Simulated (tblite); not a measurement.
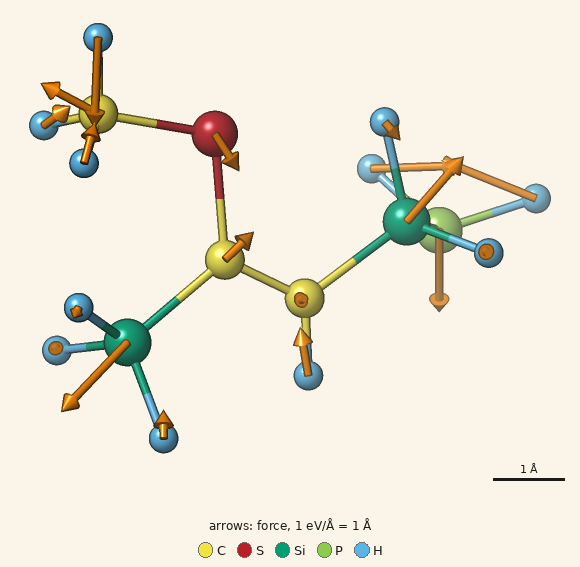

Starting geometry of C$_{3}$H$_{11}$PSSi$_{2}$ with the computed forces as orange arrows. Style: ball-and-stick. Shown at a tilt.

Method: GFN2-xTB geometry optimisation, gas phase (tblite 0.8.0). 

Is this structure relaxed? If not, where do the atoms go?

Answer. It isn't relaxed: the largest force vector, on a Si atom, is 1.55 eV/Å. The final displacements have little in common with the starting forces (cosine between the two patterns 0.15). The largest move after the best rigid fit is that of an H atom, 1.57 Å. Largest moves by element: H 1.57 Å, P 1.05 Å, S 0.65 Å, Si 0.50 Å, C 0.48 Å. Near-neighbour distances that change, for instance: H–P 1.447 → 1.381 Å, C–Si 1.842 → 1.896 Å, C–H 1.132 → 1.086 Å, C–S 1.796 → 1.765 Å. Bond angles that change, for instance: H–P–H 112.6° → 92.4°, Si–P–H 106.7° → 94.7°, Si–P–H 106.0° → 95.5°. Among other motions, groups turn about C–Si by about 60°, C–S by about 30°. The energy falls by 0.887 eV in 244 geometry steps. The run took 9.4 s on 1 thread of Intel(R) Xeon(R) Processor @ 2.50GHz (shared host).
